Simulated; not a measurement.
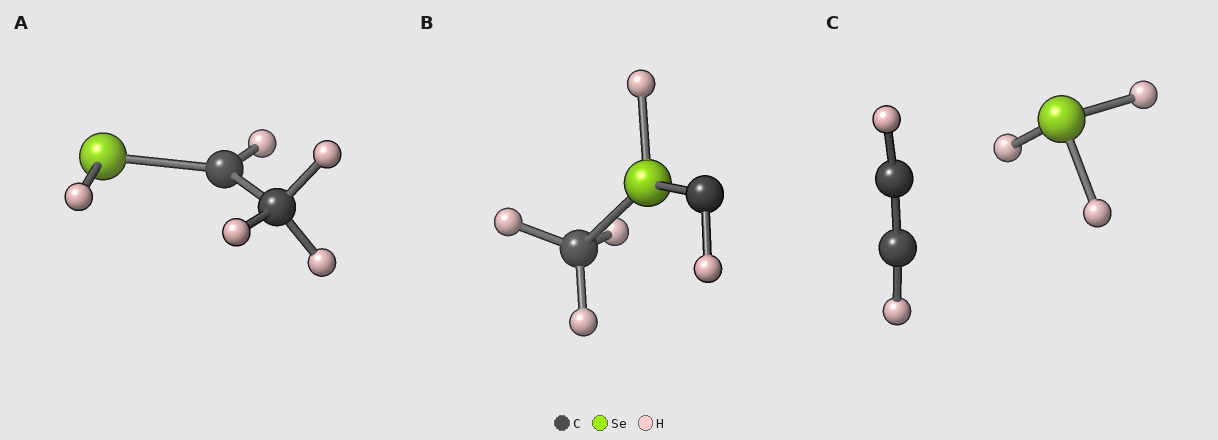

3 stationary structures of one formula. State: charge +1, singlet. Geometries: PBE-D4/def2-SVP. Electronic energies: PBE-D4/def2-SVP, without zero-point energy. No frequency run is at hand to confirm each as a minimum. Each is one conformer, not always the lowest.

Rank them by energy, lowest first.

Answer. A is lowest (Cs); C lies 249.1 kJ/mol above it, B lies 380.1 kJ/mol above it.

Cost: 3 timed runs behind this (inputs of 8 atoms) took 19 to 40 s of wall time each, on 2 threads of Intel Xeon Platinum 8259CL. The hosts were shared, and the program was a development build.
